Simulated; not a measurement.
# Simulated STM of Ru(0001)-c(4x2)-Si surface alloy, part 2 of 3

What would an STM show on Ru(0001)-c(4x2)-Si surface alloy at several biases?

Plane-wave DFT, PBE, built-in PAW (the session's first sound run).

So far, work function, upper face (eV): step 2 (relaxing the slab) 4.82.

## 3. Band densities for the images

This step: plane-wave DFT, PBE, built-in PAW; Tersoff-Hamann images.

In the Tersoff-Hamann model the current follows the density of the states between the Fermi level and the bias, at the tip's place. That density is a faint tail, so the mesh is dense, empty bands are added and converged tightly, and narrow windows give the spectrum.

Contents of input.yaml:

```yaml
crystal:
  lattice:
    - [5.4, 0.0, 0.0]
    - [0.0, 4.6765371804, 0.0]
    - [0.0, 0.0, 23.7152]
  atoms:
    - { symbol: Ru, position: [0.0, 0.33333333, 0.3584199163] }
    - { symbol: Ru, position: [0.25, 0.83333333, 0.3584199163] }
    - { symbol: Ru, position: [0.5, 0.33333333, 0.3584199163] }
    - { symbol: Ru, position: [0.75, 0.83333333, 0.3584199163] }
    - { symbol: Ru, position: [0.0, 0.0, 0.4485899339] }
    - { symbol: Ru, position: [0.25, 0.5, 0.4485899339] }
    - { symbol: Ru, position: [0.5, 0.0, 0.4485899339] }
    - { symbol: Ru, position: [0.75, 0.5, 0.4485899339] }
    - { symbol: Ru, position: [-0.0020491034, 0.3310141616, 0.5388453892] }
    - { symbol: Ru, position: [0.25, 0.8335564615, 0.5401905382] }
    - { symbol: Ru, position: [0.5020491034, 0.3310141616, 0.5388453892] }
    - { symbol: Ru, position: [0.75, 0.8335467747, 0.538128352] }
    - { symbol: Ru, position: [-0.0040197214, 0.0001266694, 0.6285600355] }
    - { symbol: Ru, position: [0.25, 0.5004603988, 0.6277839858] }
    - { symbol: Ru, position: [0.5040197214, 0.0001266694, 0.6285600355] }
    - { symbol: Si, position: [0.75, 0.5026086417, 0.6279974827] }
kpoints:
  mp_grid: { grid: [12, 14, 1] }
hamiltonian:
  xc: pbe
scf:
  occupations: { method: fermi_dirac, width: 0.05 }
  convergence: { dr2_threshold: 1.0e-09 }
  n_extra_bands: 31
efield:
  axis: 3
  dipole_correction: true
  ramp_position: 0.97
  ramp_width: 0.06
output:
  band_densities:
    - { e_range: [-0.05, 0] }
    - { e_range: [-0.4, 0] }
    - { e_range: [-1.2, 0] }
    - { e_range: [0, 0.05] }
    - { e_range: [0, 0.4] }
    - { e_range: [0, 1.2] }
    - { e_range: [-2.0, -1.8] }
    - { e_range: [-1.8, -1.6] }
    - { e_range: [-1.6, -1.4] }
    - { e_range: [-1.4, -1.2] }
    - { e_range: [-1.2, -1.0] }
    - { e_range: [-1.0, -0.8] }
    - { e_range: [-0.8, -0.6] }
    - { e_range: [-0.6, -0.4] }
    - { e_range: [-0.4, -0.2] }
    - { e_range: [-0.2, 0.0] }
    - { e_range: [0.0, 0.2] }
    - { e_range: [0.2, 0.4] }
    - { e_range: [0.4, 0.6] }
    - { e_range: [0.6, 0.8] }
    - { e_range: [0.8, 1.0] }
    - { e_range: [1.0, 1.2] }
    - { e_range: [1.2, 1.4] }
    - { e_range: [1.4, 1.6] }
    - { e_range: [1.6, 1.8] }
    - { e_range: [1.8, 2.0] }
  band_residual_tolerance: 0.0001
  dos: { projected: true, e_range: [-5, 4] }
  write_potential: true
  write_density: true
  volumetric_format: npy
```

Run with:

```sh
$ dft run input.yaml --threads 4 --pin off --max-ram 6144MiB --backend cpu --events-out ev --progress --plain --runs-dir out
```

Numbers of over 12 decimals in the logs are rounded to 6 here.

The program printed:

```text
[...]
Crystal: 16 atoms, lattice volume = 598.887 Å³
Basis set: ecut = 420 eV, 11671 PW (Γ)
Bands: 153, of which v1, the nominal top of the filled ones, is band 122 counted from 1 (121 counted from 0)
Symmetry: 2 space group operations
[...]
k-points: 56 of 168 (time reversal used)
[...]
SCF iter   1: F=—  HF=-88809.493139 eV  |F-HF|=—  |Δ(HF+E_count)|=         —  Δρ=9.26e-3  dr2=1.88e0  ethr=1.77e-3  p=0.044 e·Å  D=1.32e-2 V/Å  ΔV_dip=-0.31 eV  dr2_dipole=1.14e-3  V_vac-E_F(+/−)=4.44/4.75 eV  ⟨swp⟩=7.6  Hψ=34324  notcnv=0  defer=279
[...]
SCF iter  11: F=-88809.447602 eV  HF=-88809.447602 eV  |F-HF|=5.38e-10  |Δ(HF+E_count)|=   6.84e-9  Δρ=2.53e-7  dr2=5.77e-10  ethr=1.00e-12  p=0.036 e·Å  D=1.10e-2 V/Å  ΔV_dip=-0.26 eV  dr2_dipole=1.70e-11  V_vac-E_F(+/−)=4.82/5.08 eV  ⟨swp⟩=20.5  Hψ=31759  notcnv=0
SCF 1 converged in 11 iterations: F = -88809.447602 eV  dr2 = 5.77e-10
[...]
NSCF: frozen V_eff on 56 k-points
efield: sawtooth ramp at fractional position 0.9700 (kept from the solve that this one continues, or follows in the run), width 0.0600; the density the first Hamiltonian is built on has a dipole p = 0.036 e·Å; the dipole correction subtracts the counter field D = 1.10e-2 V/Å, which shifts the + side's vacuum level by -0.26 eV against the − side's; the planar-averaged density in the ramp window peaks in size at 2.6e-6 e/Å³
WARN: The output density's exchange-correlation potential varies sharply where the density is thin. Do not read a vacuum level from v_tot or v_xc, or from such a field of the output density. On a cell that repeats whose density bears no net charge and no dipole along the vacuum's axis use v_es (v_loc + v_h of the components); under efield.dipole_correction with no amplitude use v_es + v_field, which holds any externa [...]
SCF converged after 11 iterations
Free energy (F): -88809.447602 eV
[...]
Internal energy: -88809.300590 eV  (E = F + TS)
E sigma→0 (E₀):  -88809.374096 eV
Entropy (-TS):   -0.147011 eV (-9.188 meV/atom)
Fermi energy:    5.159222 eV
Dipole field:    D = 0.010970 V/Å  (p = 0.036306 e·Å, saw-weighted, corrected)
Work function:   Φ+ = 4.8197 eV   Φ− = 5.0799 eV
[...]
--- Band table (eV; the first three rows and the last of 56) ---
  k-point 0: bands = [... 118 lower, 5.0347, 5.0977, 5.1135, 5.2955, 5.4313, 5.5126, 5.5641, 5.7134, ... 27 higher]
  k-point 1: bands = [... 118 lower, 5.0325, 5.0950, 5.1576, 5.3018, 5.4294, 5.4651, 5.5948, 5.6249, ... 27 higher]
  k-point 2: bands = [... 118 lower, 4.9809, 5.0502, 5.1725, 5.3205, 5.3511, 5.4915, 5.6531, 5.6733, ... 27 higher]
  k-point 55: bands = [... 118 lower, 4.7709, 4.8201, 4.9363, 4.9736, 5.0764, 5.1976, 5.2759, 5.5612, ... 27 higher]
--- Band densities, each state counted as filled ---
  window                                       electrons  max residual (eV)  cut levels
  e_range: [-0.05, 0]                           0.880952             4.3e-6           0
  e_range: [-0.4, 0]                            7.440476             4.3e-6           0
  e_range: [-1.2, 0]                           21.154762             4.3e-6           0
  e_range: [0, 0.05]                            0.678571             5.2e-6           0
  e_range: [0, 0.4]                             6.940476             4.1e-5           0
  e_range: [0, 1.2]                            25.035714             4.1e-5           0
  e_range: [-2, -1.8]                           5.202381             1.4e-6           0
  e_range: [-1.8, -1.6]                         5.797619             1.4e-6           0
  e_range: [-1.6, -1.4]                         4.321429             1.4e-6           0
  e_range: [-1.4, -1.2]                         4.559524             1.5e-6           0
  e_range: [-1.2, -1]                           3.797619             1.3e-6           0
  e_range: [-1, -0.8]                           3.380952             1.3e-6           0
  e_range: [-0.8, -0.6]                         3.321429             1.3e-6           0
  e_range: [-0.6, -0.4]                         3.214286             1.4e-6           0
  e_range: [-0.4, -0.2]                         3.547619             1.8e-6           0
  e_range: [-0.2, 0]                            3.892857             4.3e-6           0
  e_range: [0, 0.2]                             3.500000             2.9e-5           0
  e_range: [0.2, 0.4]                           3.440476             4.1e-5           0
  e_range: [0.4, 0.6]                           4.154762             3.7e-5           0
  e_range: [0.6, 0.8]                           4.392857             3.4e-5           0
  e_range: [0.8, 1]                             4.607143             3.5e-5           0
  e_range: [1, 1.2]                             4.940476             3.5e-5           0
  e_range: [1.2, 1.4]                           4.761905             2.8e-5           0
  e_range: [1.4, 1.6]                           4.642857             2.6e-5           0
  e_range: [1.6, 1.8]                           2.857143             5.0e-6           0
  e_range: [1.8, 2]                             1.702381             5.2e-6           0
```

It took 11 min on 4 threads of Arm Neoverse V1, shared host; peak memory 5.4 GiB.

Reading the cycles: dr2 is the Hartree energy of the density residual (eV), the measure of convergence; HF is the Harris–Foulkes estimate of the energy, which meets the free energy F at convergence.

This step gave:

```yaml
energy_at_zero_smearing: -88809.3741 eV
work_function_upper_face: 4.820 eV
work_function_lower_face: 5.080 eV
dipole_along_the_normal: 0.03631 e·Å
decay_constant_at_minus_0p05_v: 1.185 Å⁻¹
decay_constant_at_minus_0p4_v: 1.196 Å⁻¹
decay_constant_at_minus_1p2_v: 1.196 Å⁻¹
decay_constant_at_plus_0p05_v: 1.261 Å⁻¹
decay_constant_at_plus_0p4_v: 1.156 Å⁻¹
decay_constant_at_plus_1p2_v: 1.131 Å⁻¹
step_between_the_vacuum_levels: -0.2602 eV
```

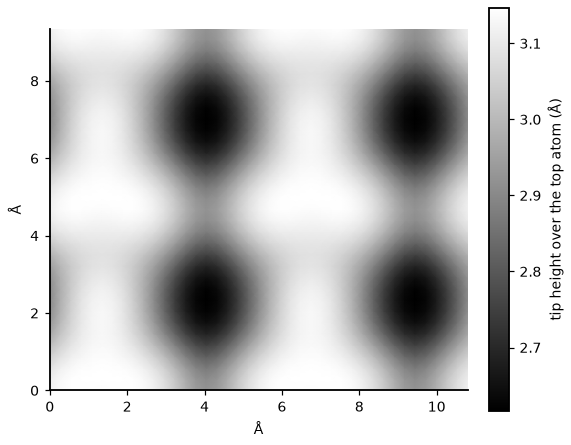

Tip height over the top atom over a1 and a2. Constant current at the density 2.759e-04 e/Å^3, sample bias +0.4 V. The cell is repeated, with its origin at the lower left corner.

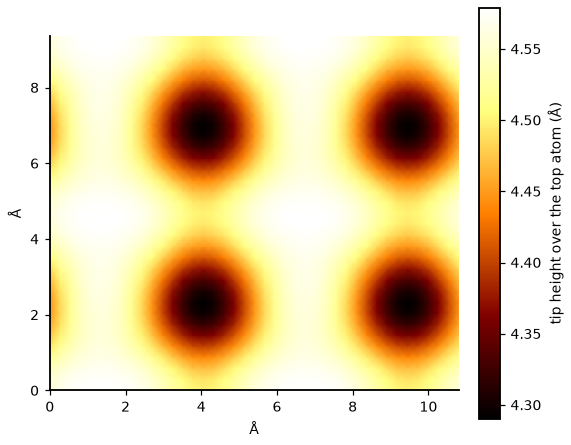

Tip height over the top atom over a1 and a2. Constant current at the density 2.463e-05 e/Å^3, sample bias +1.2 V. The cell is repeated, with its origin at the lower left corner.

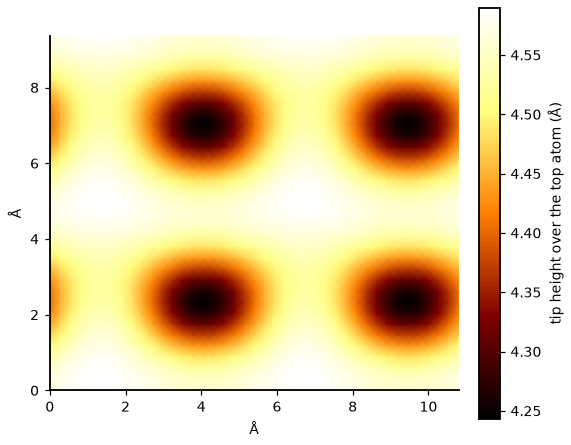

Tip height over the top atom over a1 and a2. Constant current at the density 9.219e-07 e/Å^3, sample bias -0.05 V. The cell is repeated, with its origin at the lower left corner.

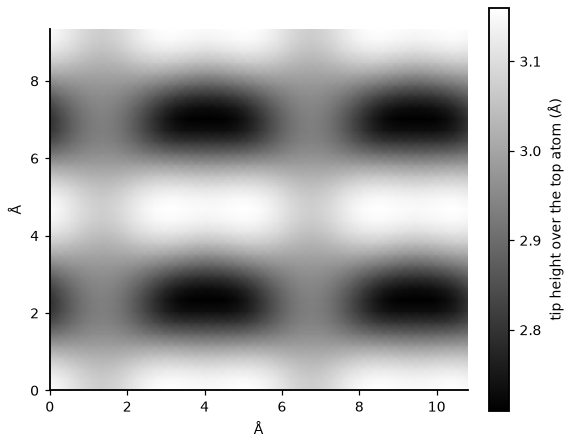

Tip height over the top atom over a1 and a2. Constant current at the density 2.463e-04 e/Å^3, sample bias -0.4 V. The cell is repeated, with its origin at the lower left corner.

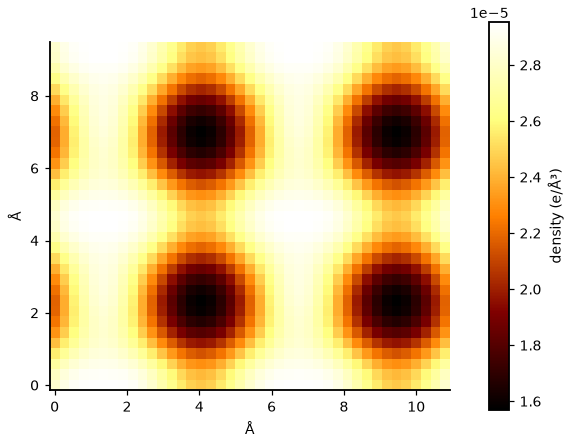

Density over a1 and a2. Constant height 4.5 Å over the top atom, sample bias +1.2 V. The cell is repeated, with its origin at the lower left corner.

Local density of states 4 A over the top atom against energy, zero at the Fermi level; values in e/(Å³ eV):

| energy (eV) | mean over the cell | over Si (atom 16) | over Ru (atom 13) |
| --- | --- | --- | --- |
| -1.90 | 1.0e-5 | 8.5e-6 | 1.1e-5 |
| -1.70 | 1.8e-5 | 1.4e-5 | 1.9e-5 |
| -1.50 | 1.5e-5 | 1.1e-5 | 1.6e-5 |
| -1.30 | 2.0e-5 | 1.7e-5 | 2.0e-5 |
| -1.10 | 2.1e-5 | 1.9e-5 | 2.2e-5 |
| -0.90 | 2.2e-5 | 1.2e-5 | 2.3e-5 |
| -0.70 | 4.3e-5 | 2.5e-5 | 4.8e-5 |
| -0.50 | 8.6e-5 | 6.2e-5 | 9.1e-5 |
| -0.30 | 5.1e-5 | 3.5e-5 | 6.2e-5 |
| -0.10 | 6.7e-5 | 4.1e-5 | 9.0e-5 |
| -0.03 | 6.1e-5 | 3.1e-5 | 7.5e-5 |
| 0.03 | 3.5e-5 | 1.3e-5 | 3.8e-5 |
| 0.10 | 5.4e-5 | 2.4e-5 | 6.9e-5 |
| 0.30 | 8.7e-5 | 5.1e-5 | 9.8e-5 |
| 0.50 | 7.6e-5 | 4.2e-5 | 8.3e-5 |
| 0.70 | 6.2e-5 | 3.3e-5 | 8.0e-5 |
| 0.90 | 6.3e-5 | 4.1e-5 | 8.2e-5 |
| 1.10 | 4.2e-5 | 3.9e-5 | 4.4e-5 |
| 1.30 | 6.0e-5 | 4.0e-5 | 6.3e-5 |
| 1.50 | 9.0e-5 | 5.3e-5 | 1.1e-4 |
| 1.70 | 1.2e-4 | 8.5e-5 | 1.3e-4 |
| 1.90 | 1.7e-4 | 1.1e-4 | 1.9e-4 |

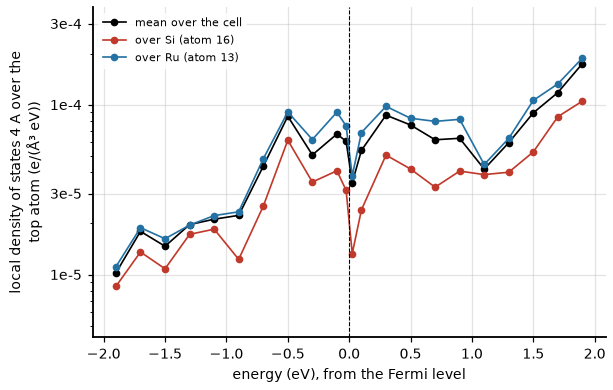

Local density of states 4 A over the top atom, plotted against energy.

States from 0 to 1.2 eV. The planar mean of the window's density by height over the top atom:

| height over the top atom (Å) | planar mean of the window's density (e/Å³) |
| --- | --- |
| 1.50 | 0.0183 |
| 1.75 | 0.0110 |
| 2.00 | 0.00647 |
| 2.25 | 0.00376 |
| 2.50 | 0.00217 |
| 2.75 | 0.00125 |
| 3.00 | 7.2e-4 |
| 3.25 | 4.1e-4 |
| 3.50 | 2.4e-4 |
| 3.75 | 1.4e-4 |
| 4.00 | 7.7e-5 |
| 4.25 | 4.4e-5 |
| 4.50 | 2.5e-5 |
| 4.75 | 1.4e-5 |
| 5.00 | 7.8e-6 |
| 5.25 | 4.4e-6 |
| 5.50 | 2.5e-6 |
| 5.75 | 1.4e-6 |
| 6.00 | 8.0e-7 |
| 6.25 | 4.5e-7 |
| 6.50 | 2.6e-7 |
| 6.75 | 1.5e-7 |
| 7.00 | 8.4e-8 |

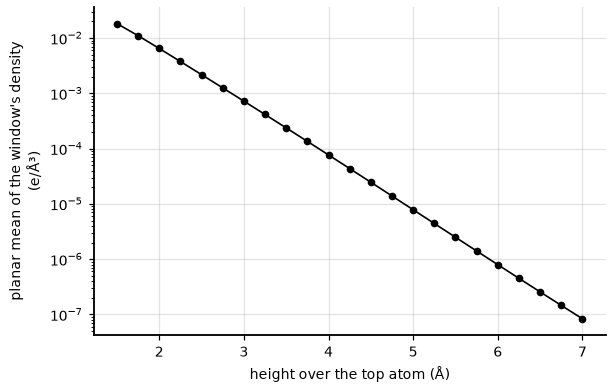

Planar mean of the window's density, plotted against height over the top atom.

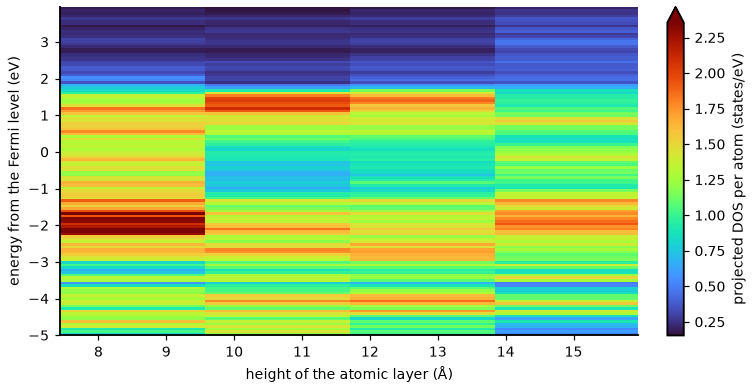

Projected DOS per atom over height of the atomic layer and energy from the Fermi level. Layers: Ru4 Ru4 Ru4 SiRu3 from below.

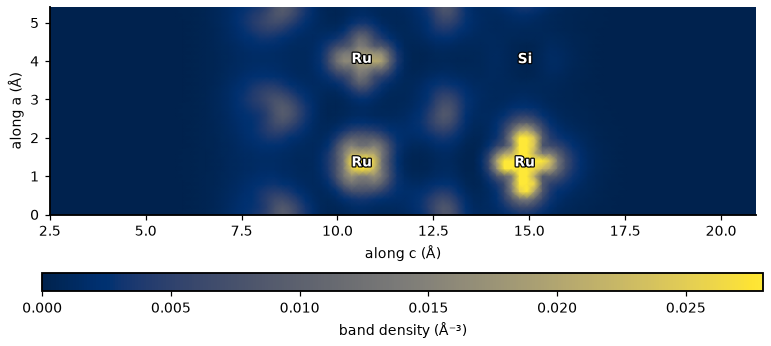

Band density in the ca plane at fractional y = 0.500, with atoms of Ru and Si within 0.2 Å of it. The far vacuum is left out of the map.

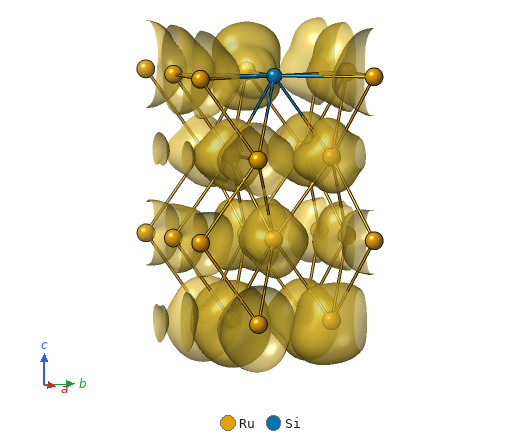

Surface of band density = 0.0036 Å⁻³, which holds about 70 % of the integral of its size.

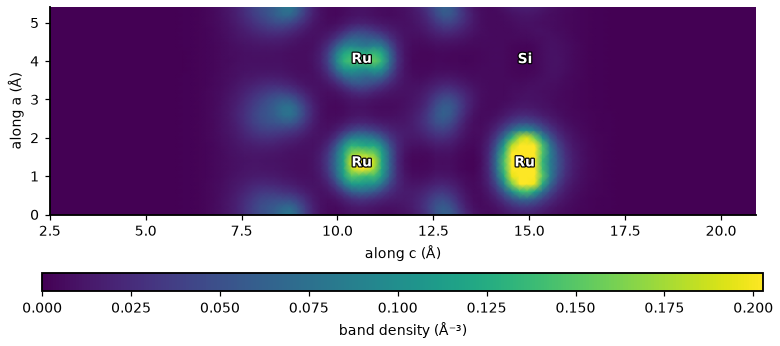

Band density in the ca plane at fractional y = 0.500, with atoms of Ru and Si within 0.2 Å of it. The far vacuum is left out of the map.

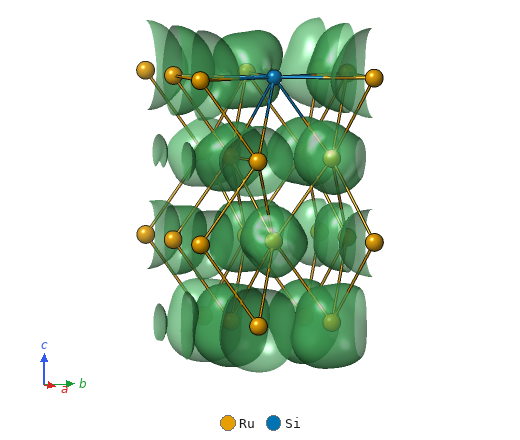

Surface of band density = 0.03 Å⁻³, which holds about 70 % of the integral of its size.

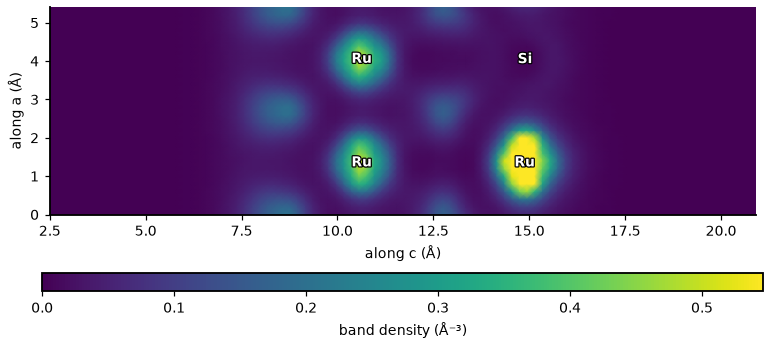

Band density in the ca plane at fractional y = 0.500, with atoms of Ru and Si within 0.2 Å of it. The far vacuum is left out of the map.

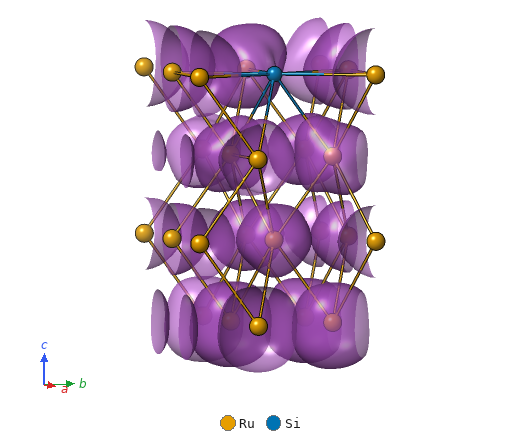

Surface of band density = 0.076 Å⁻³, which holds about 70 % of the integral of its size.

By hand: a state at energy E under a flat barrier decays with κ = 0.512 √(barrier in eV) Å⁻¹. For the window at +0.05 V the mean barrier is 4.82 − (+0.03) = 4.79 eV, so κ = 1.12 Å⁻¹ for states at the zone centre; the fit gives 1.26 Å⁻¹. It is larger, as for states with momentum along the surface, which decay faster.

Over the biases and setpoints the corrugation runs from 0.23 to 0.69 Å.

(Continued in part 3 of 3.)

[Logs are printed without paths, hosts, clocks, repeated set-up lines and the standing remarks that a program may print on its own settings, such as how far it seeks lower states.]

[Hosts, paths, dates, database ids (printed as entryN), source tags and the programs' standing remarks are cut or masked in the printed files.]
